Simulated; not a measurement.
**CH4O···H2Te (SMILES CO.[TeH2]): density, localisation and related maps**

Input

```
crystal:
  periodic: [false, false, false]
  atoms:
    - {symbol: C, position_ang: [-0.071992, 0.550089, -1.375414]}
    - {symbol: O, position_ang: [-0.441557, -0.682471, -0.792967]}
    - {symbol: H, position_ang: [-0.673886, 1.320912, -0.894085]}
    - {symbol: H, position_ang: [-0.276558, 0.571977, -2.451732]}
    - {symbol: H, position_ang: [0.985808, 0.786093, -1.209795]}
    - {symbol: H, position_ang: [0.084364, -1.383273, -1.184588]}
    - {symbol: Te, position_ang: [-0.500379, -0.672344, 2.268613]}
    - {symbol: H, position_ang: [0.952399, -0.048554, 1.782685]}
    - {symbol: H, position_ang: [-0.058099, -0.442530, 3.857283]}
basis:
  gaussian: {orbitals: "def2-TZVPPD.json"}
hamiltonian: {xc: pbe0, dispersion: d4}
output: {orbitals: {seedname: orbitals}}
```

Command:

```sh
dft run in.yaml --threads 4 --pin off --events-out ev --progress --plain --max-ram 9574MiB
```

Geometry: PBE0-D4/def2-TZVP; core potentials replace the inner electrons of Te.

Level of theory: RKS PBE0-D4/def2-TZVPPD.

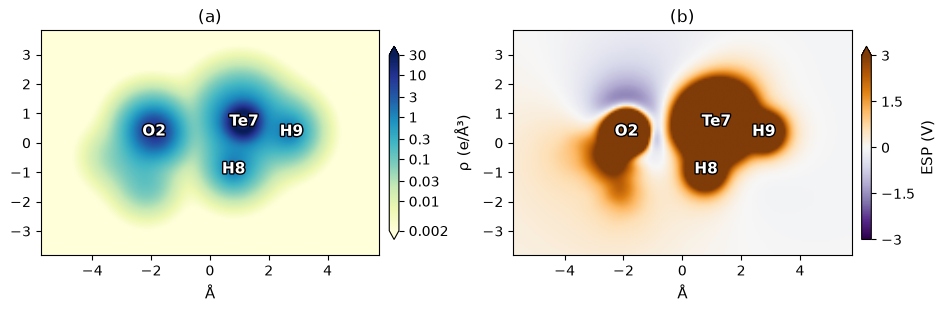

Figure 1. (a) electron density; (b) electrostatic potential on the plane of atoms H8, Te7 and H9.

What do the fields say about this system?

Answer. Atoms in the plane: O, Te and H. Te7···O2 (3.06 Å): the density falls to about 0.09 e/Å³ on the way: a weak contact between the two molecules. Te–H (1.65 Å): ρ at the midpoint is about 1.3 e/Å³. Outside the dense part of the complex the potential is most negative (−1.6 V) near O2.

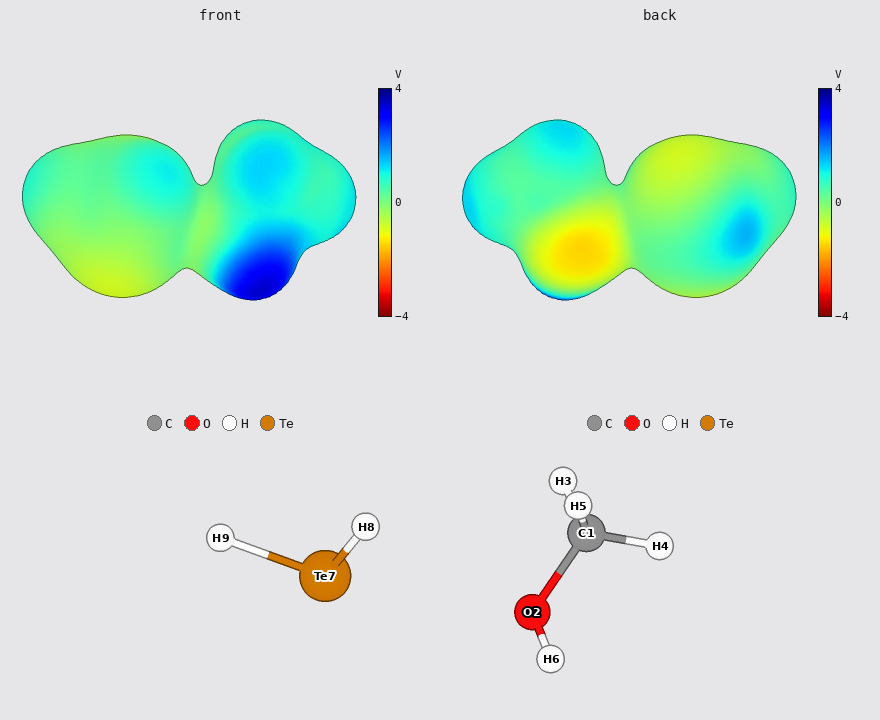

Figure 2. The molecular electrostatic potential painted on the density surface at 0.004 e/bohr³, seen from the front and from behind; red is negative and blue positive. The bare structure is drawn below in the same view.

Where is the surface potential most negative and most positive?

Answer. The most negative region (about −1.4 V) lies over O2, the most positive (about +3.3 V) over H6. O2 is a likely acceptor of a hydrogen bond.

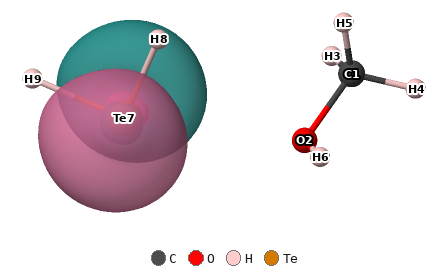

Figure 3. One frontier orbital at ±0.15 Å⁻³ᐟ² (teal and pink are the two phases), seen at a tilt.

Which orbital is it: HOMO or LUMO?

Answer. The HOMO, at −6.21 eV. It lies mainly on Te7 (about 95 %).

The PBE0-D4/def2-TZVPPD run behind this (9 atoms in its input) took 0.95 s on 4 threads of AMD EPYC 9R45. The host was shared with other jobs. The program was a development build.
